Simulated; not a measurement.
A series of calculations on SnH$_{3}$OCl

Part 1: Relaxation

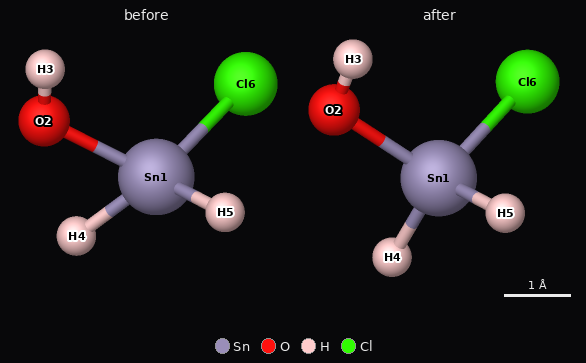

The structure of SnH₃OCl before (left) and after (right) a relaxation, at one scale.

A ball-and-stick model, seen at a tilt.

The run was meant to prepare an end point of a later path (reaction) calculation, from a guessed geometry; whether the relaxed structure still is that end point isn't judged here.

Method: RKS BLYP/def2-SVP.

The input:
```yaml
crystal:
  periodic: [false, false, false]
  atoms:
    - { symbol: Sn, position_ang: [0.245112, 0.039403, -0.046002] }
    - { symbol: O, position_ang: [0.878994, -0.129212, 1.814884] }
    - { symbol: H, position_ang: [0.221938, -0.162392, 2.542202] }
    - { symbol: H, position_ang: [1.958432, -0.058089, -0.165313] }
    - { symbol: H, position_ang: [-0.777002, 1.383793, -0.431384] }
    - { symbol: Cl, position_ang: [-0.953375, -1.901703, -0.786987] }
basis:
  gaussian: { orbitals: def2-SVP }
hamiltonian:
  xc: blyp
relax:
  f_tol: 0.03
  max_steps: 50
```

Run as
```bash
dft run input.yaml --threads 1 --pin off --max-ram 2048MiB --backend cpu --events-out ev --progress --plain --runs-dir out
```

**Summarise the run.**

The largest move after the best rigid fit is that of H4, 0.52 Å. Largest moves by element: H 0.52 Å, O 0.22 Å, Cl 0.17 Å, Sn 0.16 Å. Some distances before and after: Sn1–O2 1.973 → 2.014 Å. Among the angles between lasting bonds that change: O2–Sn1–H4 75.0° → 103.3°, H4–Sn1–H5 128.0° → 117.9°, Sn1–O2–H3 119.1° → 110.9°. After 5 accepted moves (6 points after the start) the energy has fallen by 44.9 kJ/mol. Largest force component: 1.6 eV/Å at the start, 0.0067 eV/Å at the end. The line search rejected the trial step at point 5 of the run, counted from 0. The run took 17 s on 1 thread of Arm Neoverse V2, with other jobs on the host, peak memory 0.13 GiB.

Part 2: Relaxation

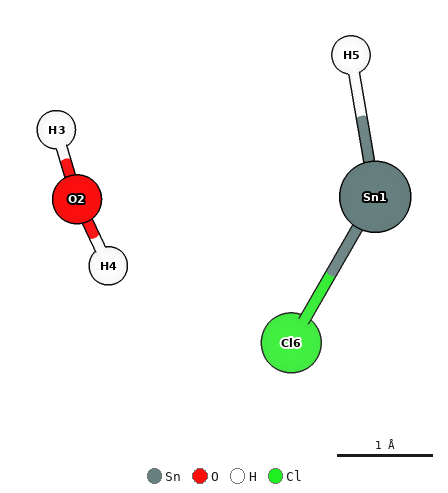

Starting structure of SnH3OCl. Style: ball-and-stick. Shown at a tilt.

The run was meant to prepare an end point of a later path (reaction) calculation, from a guessed geometry; whether the relaxed structure still is that end point isn't judged here.

The calculation used RKS BLYP/def2-SVP.

Input file:
```yaml
crystal:
  periodic: [false, false, false]
  atoms:
    - { symbol: Sn, position_ang: [0.004401, 0.432917, -1.242428] }
    - { symbol: O, position_ang: [1.46166, -0.009919, 1.505494] }
    - { symbol: H, position_ang: [0.769608, 0.290046, 2.132481] }
    - { symbol: H, position_ang: [1.07395, -0.866705, 1.173228] }
    - { symbol: H, position_ang: [-1.292917, 1.187895, -0.20539] }
    - { symbol: Cl, position_ang: [-0.4426, -1.862435, -0.435984] }
basis:
  gaussian: { orbitals: def2-SVP }
hamiltonian:
  xc: blyp
relax:
  f_tol: 0.03
  max_steps: 50
```

Launched with:
```bash
dft run input.yaml --threads 1 --pin off --max-ram 2048MiB --backend cpu --events-out ev --progress --plain --runs-dir out
```

Q: Where does the relaxation end?

A: The energy falls by 27.1 kJ/mol in 6 geometry steps. The largest force component goes from 0.59 to 0.012 eV/Å. The atom that moves furthest after the best rigid fit is O2 (0.35 Å). Largest moves by element: O 0.35 Å, Sn 0.34 Å, H 0.28 Å, Cl 0.12 Å. Near-neighbour distances that change, for instance: Sn1–O2 3.142 → 2.469 Å, Sn1–H4 2.944 → 2.630 Å, Sn1–Cl6 2.474 → 2.524 Å, Sn1–H5 1.824 → 1.831 Å. New bonds form, among them: Sn1–O2 (3.14 → 2.47 Å).

The structure at the end:

```xyz
6

Sn    0.2030    0.4417   -0.9688
O     1.2674    0.0289    1.2203
H     0.6803    0.4220    1.9007
H     0.9518   -0.9141    1.1571
H    -1.1554    1.1461    0.0360
Cl   -0.3729   -1.9528   -0.4179
```

The end point in the same view:

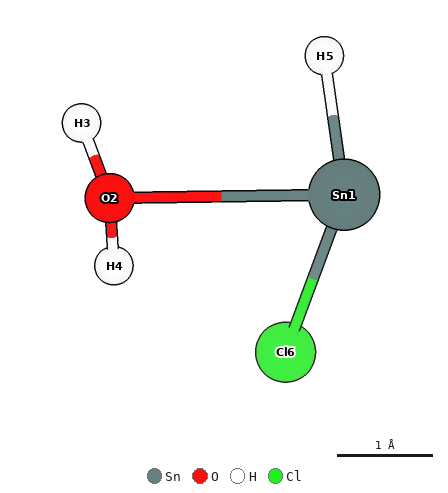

Limits of the set-up: the start holds two separate molecules, 2.4 Å apart at their closest, whose relative position is a soft coordinate and is computed without a dispersion correction.

Part 3: Path

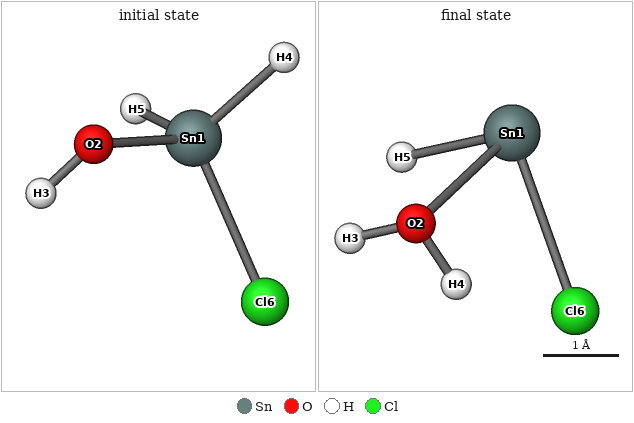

The two relaxed end points of a path for SnH$_{3}$OCl. The picture is a ball-and-stick view, seen at a tilt.

The calculation used RKS BLYP/def2-SVP.

Set-up: 7 movable images; climbing image; force threshold 0.05 eV/Å; iteration limit 60.

Start:
```xyz
6

Sn    0.3854    0.0264    0.0352
O     0.7741   -0.1237    2.0056
H    -0.0554   -0.1940    2.5211
H     1.9516   -0.0150   -0.6837
H    -0.6300    1.3917   -0.3062
Cl   -0.8516   -1.9136   -0.6447
```

End:
```xyz
6

Sn    0.4205    0.7570   -0.7910
O     1.1464   -0.1734    1.3777
H     0.4635    0.0749    2.0366
H     0.8452   -1.0671    1.0559
H    -1.0740    1.2604    0.1387
Cl   -0.2275   -1.6801   -0.8904
```

Question: Predict the minimum-energy path and its barrier.

Answer: Forward barrier 1.56 eV, backward barrier 2.20 eV, with image 3 at the top; the reaction energy is −0.64 eV. A hydrogen atom shifts from one atom to another. Breaking: Sn1–H4 (1.72 → 1.78 at the top → 2.63 Å). Forming: O2–H4 (2.94 → 1.66 at the top → 1.00 Å). The band is converged. At the top, the vibrational analysis gives one imaginary mode (1016i cm⁻¹), as a transition state must have.

Energies of the converged images:

| image | path (Å) | E (eV) |
| --- | --- | --- |
| 0 | 0.00 | 0.000 |
| 1 | 0.82 | 0.018 |
| 2 | 1.64 | 0.321 |
| 3 | 2.46 | 1.563 |
| 4 | 3.18 | -0.198 |
| 5 | 3.90 | -0.563 |
| 6 | 4.62 | -0.583 |
| 7 | 5.34 | -0.586 |
| 8 | 6.06 | -0.640 |

The geometry at the top of the path:

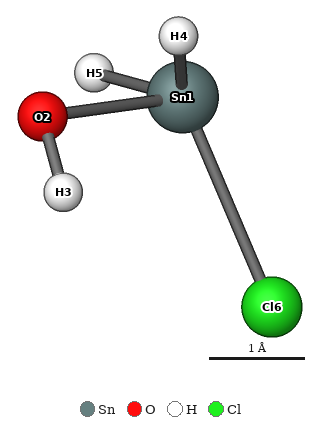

The run took 3.2 min on 1 thread of Arm Neoverse V2 (shared host), peak memory 0.12 GiB.
